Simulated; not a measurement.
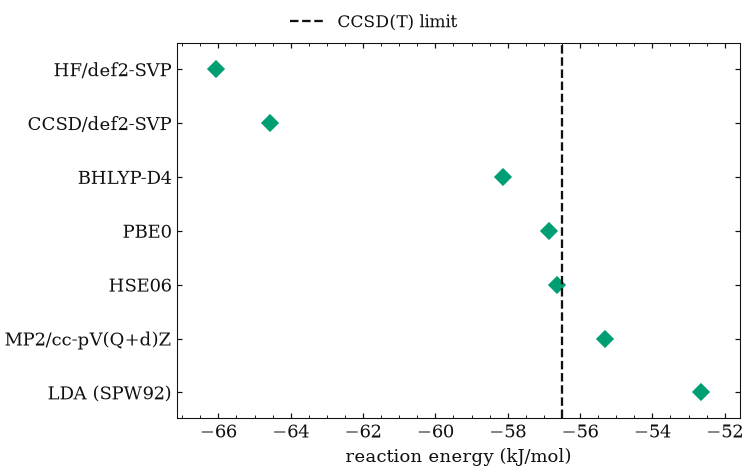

Electronic reaction energy of AlN₂H₅O ([NH2][Al]([NH2])[OH]) + HF (F) → AlN₂H₄F ([NH2][Al]([NH2])[F]) + H₂O (O) (SMILES in brackets) at several levels (functionals in def2-TZVPP unless a basis is named), isolated molecules at PBE0-D4 triple-zeta geometries, minima by their frequencies, no zero-point or thermal terms. The line is frozen-core CCSD(T) at the basis limit (scheme: direct). No dispersion term is added to PBE0 and HSE06. The distance of HF/def2-SVP, CCSD/def2-SVP and MP2/cc-pV(Q+d)Z to the limit includes basis error.

What do zero-point energy and temperature add?

Zero-point change 3.6 kJ/mol; at 298.15 K and 1 bar the CCSD(T) limit plus thermal terms gives an enthalpy of reaction of −53.9 and a free energy of −52.4 kJ/mol (harmonic PBE0-D4 modes, ideal gas).

What range do the values span, the line included?

From −66.1 kJ/mol (HF/def2-SVP) to −52.7 kJ/mol (LDA (SPW92)).
